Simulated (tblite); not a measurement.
C₆H₁₁O (charge −1): geometry relaxation

System: C₆H₁₁O, charge −1.
Method: GFN2-xTB geometry optimisation, gas phase (tblite 0.8.0).

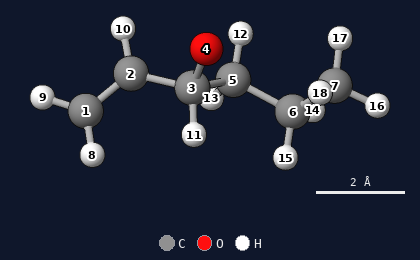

Fig. 1: The structure as given in the input (ball-and-stick view, seen at a tilt; atoms are numbered from 1 in the order of the input).

### Input file
```
{"job": {"xc": "GFN2-xTB", "basis": "xTB", "kind": "relax"}, "charge": -1, "multiplicity": 1}
C      3.169200    -0.303600     0.100300
C      2.025100    -0.042200     0.766300
C      0.759400     0.456900     0.142400
O      0.459500     1.573700     0.791500
C     -0.371100    -0.591300     0.383700
C     -1.583900    -0.471700    -0.570200
C     -2.458300     0.747700    -0.330300
H      3.216600    -0.130600    -0.964100
H      4.049800    -0.652300     0.619300
H      2.008000    -0.204300     1.857500
H      0.912300     0.488400    -0.949500
H     -0.723900    -0.595100     1.421100
H      0.047100    -1.589600     0.215100
H     -2.192800    -1.368900    -0.439800
H     -1.243000    -0.467500    -1.608100
H     -3.370800     0.674300    -0.920600
H     -2.758200     0.816800     0.726900
H     -1.953700     1.665700    -0.609800
```

The first line tells a small driver script what to run in tblite; the rest is the geometry in Å.

Run on 1 CPU thread, shared host.

Run as:
```bash
OMP_NUM_THREADS=1 python <driver script> task.json out
```

### What the program printed
```
step      E/eV     max force
  0    -615.98543    1.866
  1    -616.10553    1.253
  2    -616.15941    0.578
  3    -616.18134    0.398
  4    -616.19863    0.318
  5    -616.20598    0.210
  6    -616.21093    0.193
  7    -616.21564    0.235
  8    -616.22019    0.220
  9    -616.22327    0.160
 10    -616.22608    0.125
 11    -616.22885    0.145
 12    -616.23135    0.159
 13    -616.23371    0.133
 14    -616.23628    0.171
 15    -616.23913    0.187
 16    -616.24215    0.148
 17    -616.24503    0.164
 18    -616.24770    0.132
 19    -616.25072    0.195
 20    -616.25451    0.194
 21    -616.25879    0.169
 22    -616.26344    0.203
 23    -616.26881    0.180
 24    -616.27459    0.245
 25    -616.28010    0.202
 26    -616.28499    0.140
 27    -616.28943    0.162
 28    -616.29356    0.154
 29    -616.29660    0.205
 30    -616.29836    0.183
 31    -616.30210    0.102
 32    -616.30482    0.091
 33    -616.30801    0.106
 34    -616.31027    0.100
 35    -616.31252    0.097
 36    -616.31458    0.110
 37    -616.31649    0.095
 38    -616.31771    0.075
 39    -616.31869    0.067
 40    -616.31950    0.066
 41    -616.32022    0.066
 42    -616.32079    0.059
 43    -616.32126    0.050
 44    -616.32170    0.054
 45    -616.32207    0.047
 46    -616.32235    0.046
 47    -616.32256    0.040
 48    -616.32280    0.036
 49    -616.32280    0.036
 50    -616.32294    0.033
 51    -616.32315    0.031
 52    -616.32324    0.028
 53    -616.32341    0.030
 54    -616.32354    0.031
 55    -616.32372    0.036
 56    -616.32391    0.032
 57    -616.32409    0.030
 58    -616.32423    0.034
 59    -616.32438    0.036
 60    -616.32457    0.037
 61    -616.32481    0.038
 62    -616.32505    0.032
 63    -616.32524    0.030
 64    -616.32542    0.033
 65    -616.32560    0.032
 66    -616.32580    0.035
 67    -616.32601    0.035
 68    -616.32622    0.031
 69    -616.32644    0.039
 70    -616.32671    0.038
 71    -616.32701    0.042
 72    -616.32733    0.046
 73    -616.32763    0.047
 74    -616.32792    0.046
 75    -616.32824    0.041
 76    -616.32855    0.044
 77    -616.32884    0.044
 78    -616.32908    0.034
 79    -616.32930    0.034
 80    -616.32952    0.037
 81    -616.32972    0.032
 82    -616.32986    0.023
 83    -616.32998    0.024
 84    -616.33009    0.026
 85    -616.33021    0.031
 86    -616.33031    0.023
 87    -616.33038    0.024
 88    -616.33045    0.018
 89    -616.33051    0.019
 90    -616.33056    0.016
 91    -616.33060    0.016
 92    -616.33064    0.016
 93    -616.33068    0.018
 94    -616.33073    0.019
 95    -616.33078    0.015
 96    -616.33082    0.016
 97    -616.33085    0.017
 98    -616.33088    0.013
 99    -616.33090    0.010
100    -616.33092    0.010
101    -616.33093    0.009
102    -616.33095    0.014
103    -616.33097    0.013
104    -616.33098    0.008
105    -616.33099    0.007
106    -616.33100    0.008
107    -616.33101    0.011
108    -616.33102    0.008
109    -616.33104    0.008
110    -616.33104    0.007
111    -616.33105    0.007
112    -616.33106    0.007
113    -616.33106    0.005
114    -616.33107    0.005
115    -616.33107    0.005
116    -616.33107    0.004
```

### Trajectory as extended XYZ (Å, eV, eV/Å), 6 of the 12 frames kept, from step=0 to step=116
```
18
Properties=species:S:1:pos:R:3:forces:R:3 step=0 energy=-615.98543
C     3.1692   -0.3036    0.1003   -1.1200   0.3840   0.6640
C     2.0251   -0.0422    0.7663    1.2160  -1.3030  -0.1560
C     0.7594    0.4569    0.1424   -0.6750   0.1650   1.7320
O     0.4595    1.5737    0.7915    0.2500   1.1730  -0.4000
C    -0.3711   -0.5913    0.3837   -0.5740  -1.0950  -0.6890
C    -1.5839   -0.4717   -0.5702    0.3440   0.0800   0.4070
C    -2.4583    0.7477   -0.3303   -0.2610   0.0830   0.3570
H     3.2166   -0.1306   -0.9641    0.1840  -0.1520   0.0330
H     4.0498   -0.6523    0.6193    0.2250   0.1900  -0.1350
H     2.0080   -0.2043    1.8575   -0.1260   0.2190  -0.5920
H     0.9123    0.4884   -0.9495    0.0210   0.3550  -0.6940
H    -0.7239   -0.5951    1.4211    0.1190   0.4230  -0.1250
H     0.0471   -1.5896    0.2151    0.1300  -0.2950  -0.0970
H    -2.1928   -1.3689   -0.4398   -0.1840  -0.1860   0.0220
H    -1.2430   -0.4675   -1.6081    0.1370   0.0340  -0.0130
H    -3.3708    0.6743   -0.9206   -0.1560  -0.0200  -0.1450
H    -2.7582    0.8168    0.7269    0.2540  -0.0100  -0.3520
H    -1.9537    1.6657   -0.6098    0.2180  -0.0460   0.1810
18
Properties=species:S:1:pos:R:3:forces:R:3 step=21 energy=-616.25879
C     3.1250   -0.2767    0.1142    0.0450   0.0440   0.0530
C     1.9743   -0.1006    0.7485   -0.0360  -0.0050  -0.0350
C     0.6997    0.4612    0.1370    0.0330   0.0620  -0.0820
O     0.4902    1.6427    0.6825   -0.1210   0.0160  -0.0380
C    -0.4160   -0.6392    0.3617    0.1090   0.0260   0.0000
C    -1.6063   -0.5317   -0.5836    0.0960   0.0180   0.1130
C    -2.3938    0.7364   -0.2916   -0.0210   0.0210   0.0420
H     3.2061   -0.1791   -0.9602   -0.0400   0.0170   0.0600
H     4.0518   -0.4913    0.6322    0.0940  -0.0420   0.0150
H     1.9206   -0.1882    1.8327    0.0800   0.0280  -0.1460
H     0.8477    0.5014   -0.9993    0.0380  -0.0760   0.0990
H    -0.7612   -0.5370    1.3927   -0.0190  -0.0640   0.0210
H     0.0678   -1.6184    0.2481   -0.1020  -0.0240  -0.0240
H    -2.2397   -1.4224   -0.4572   -0.1060   0.0500  -0.0890
H    -1.2479   -0.5123   -1.6189   -0.0260  -0.0340   0.0410
H    -3.2519    0.8518   -0.9563   -0.0010  -0.0020  -0.0440
H    -2.7450    0.7180    0.7390   -0.0700   0.0020  -0.0200
H    -1.7301    1.5918   -0.3898    0.0480  -0.0360   0.0320
18
Properties=species:S:1:pos:R:3:forces:R:3 step=42 energy=-616.32079
C     3.1334   -0.2024    0.1294   -0.0060   0.0080   0.0150
C     1.9642   -0.0561    0.7358   -0.0020   0.0350  -0.0070
C     0.6732    0.3919    0.0650   -0.0080  -0.0210   0.0210
O     0.3807    1.6149    0.4732    0.0290  -0.0060   0.0130
C    -0.4212   -0.7124    0.3620   -0.0200  -0.0070  -0.0230
C    -1.6342   -0.5446   -0.5451   -0.0320   0.0180  -0.0090
C    -2.3428    0.7683   -0.2290   -0.0080   0.0040  -0.0050
H     3.2126   -0.1420   -0.9473    0.0350  -0.0280   0.0380
H     4.0625   -0.3695    0.6658   -0.0040   0.0250  -0.0350
H     1.9134   -0.0836    1.8193   -0.0130  -0.0060   0.0030
H     0.8482    0.3157   -1.0593    0.0250   0.0000  -0.0160
H    -0.7293   -0.6265    1.4085    0.0290   0.0010  -0.0490
H     0.0283   -1.7015    0.2075   -0.0030  -0.0100   0.0050
H    -2.3200   -1.4030   -0.4484   -0.0040   0.0420   0.0130
H    -1.2879   -0.5206   -1.5847   -0.0080  -0.0210   0.0260
H    -2.9956    1.0845   -1.0442   -0.0040  -0.0020   0.0060
H    -2.9381    0.6815    0.6798    0.0000  -0.0220   0.0060
H    -1.5562    1.5115   -0.0569   -0.0060  -0.0110  -0.0030
18
Properties=species:S:1:pos:R:3:forces:R:3 step=73 energy=-616.32763
C     3.1598   -0.1840    0.1727    0.0100   0.0210   0.0060
C     1.9611   -0.0656    0.7289    0.0080   0.0220  -0.0120
C     0.6862    0.3516    0.0157   -0.0190  -0.0080   0.0280
O     0.4129    1.5835    0.4178   -0.0080   0.0180  -0.0430
C    -0.4218   -0.7328    0.3145   -0.0160  -0.0170   0.0150
C    -1.6656   -0.5357   -0.5452   -0.0010  -0.0070  -0.0010
C    -2.3485    0.7833   -0.2009    0.0040  -0.0030   0.0000
H     3.2881   -0.1686   -0.9005   -0.0120   0.0010   0.0150
H     4.0747   -0.2701    0.7495    0.0040  -0.0170   0.0020
H     1.8719   -0.0509    1.8109    0.0050  -0.0160  -0.0200
H     0.8772    0.2659   -1.1047    0.0200  -0.0030   0.0200
H    -0.6931   -0.6642    1.3711   -0.0030   0.0170   0.0050
H     0.0061   -1.7268    0.1321   -0.0050  -0.0080  -0.0180
H    -2.3641   -1.3787   -0.4175    0.0090   0.0000  -0.0070
H    -1.3581   -0.5239   -1.5962   -0.0150   0.0190   0.0000
H    -3.0353    1.1022   -0.9858   -0.0160  -0.0040  -0.0150
H    -2.9038    0.6965    0.7325   -0.0030  -0.0080   0.0160
H    -1.5565    1.5248   -0.0634    0.0400  -0.0070   0.0090
18
Properties=species:S:1:pos:R:3:forces:R:3 step=94 energy=-616.33073
C     3.1679   -0.1618    0.2099   -0.0040  -0.0060   0.0020
C     1.9509   -0.0585    0.7279   -0.0020  -0.0110   0.0020
C     0.6929    0.3275   -0.0304    0.0140   0.0060  -0.0110
O     0.4149    1.5778    0.3093   -0.0020   0.0000  -0.0100
C    -0.4227   -0.7441    0.2861    0.0110   0.0030  -0.0020
C    -1.6812   -0.5297   -0.5477    0.0000   0.0050   0.0030
C    -2.3445    0.7886   -0.1676   -0.0080   0.0060   0.0040
H     3.3248   -0.1488   -0.8590    0.0080  -0.0060   0.0040
H     4.0655   -0.2395    0.8144   -0.0020   0.0090  -0.0050
H     1.8293   -0.0419    1.8064   -0.0010  -0.0030  -0.0010
H     0.9138    0.1930   -1.1410   -0.0120   0.0070   0.0110
H    -0.6742   -0.6760    1.3477   -0.0050   0.0070   0.0030
H    -0.0086   -1.7414    0.0905    0.0020  -0.0080   0.0010
H    -2.3806   -1.3715   -0.4185   -0.0040  -0.0080  -0.0010
H    -1.3983   -0.5007   -1.6049    0.0080   0.0070  -0.0020
H    -3.0638    1.1153   -0.9203    0.0050  -0.0020   0.0010
H    -2.8586    0.6975    0.7894    0.0010   0.0010  -0.0010
H    -1.5360    1.5207   -0.0606   -0.0090  -0.0080   0.0040
18
Properties=species:S:1:pos:R:3:forces:R:3 step=116 energy=-616.33107
C     3.1719   -0.1633    0.2148    0.0000   0.0000   0.0000
C     1.9511   -0.0596    0.7236   -0.0020   0.0010   0.0000
C     0.6961    0.3236   -0.0416   -0.0030  -0.0020   0.0010
O     0.4201    1.5771    0.2872    0.0000   0.0000  -0.0010
C    -0.4226   -0.7421    0.2839    0.0010   0.0010   0.0000
C    -1.6817   -0.5261   -0.5489    0.0030  -0.0010   0.0000
C    -2.3499    0.7868   -0.1587    0.0000  -0.0030   0.0000
H     3.3392   -0.1559   -0.8525   -0.0030  -0.0030  -0.0010
H     4.0648   -0.2330    0.8269    0.0020   0.0000   0.0000
H     1.8234   -0.0388    1.8013    0.0000   0.0010   0.0000
H     0.9162    0.1799   -1.1503    0.0030   0.0000   0.0010
H    -0.6722   -0.6655    1.3456   -0.0010  -0.0010  -0.0020
H    -0.0133   -1.7428    0.0940    0.0000   0.0020   0.0000
H    -2.3782   -1.3720   -0.4285    0.0030   0.0030  -0.0010
H    -1.3962   -0.4856   -1.6051   -0.0010  -0.0010  -0.0010
H    -3.0697    1.1160   -0.9095   -0.0010   0.0010  -0.0010
H    -2.8640    0.6874    0.7973    0.0000   0.0000   0.0030
H    -1.5437    1.5202   -0.0479   -0.0010   0.0000   0.0000
```

### Key numbers

- outcome: converged
- total energy: −616.3311 eV
- peak memory: 0.19 GiB

The GFN2-xTB geometry optimisation behind this (18 atoms in its input) needed 0.44 s on one thread of Intel Xeon 6975P-C. The machine was shared with other jobs.
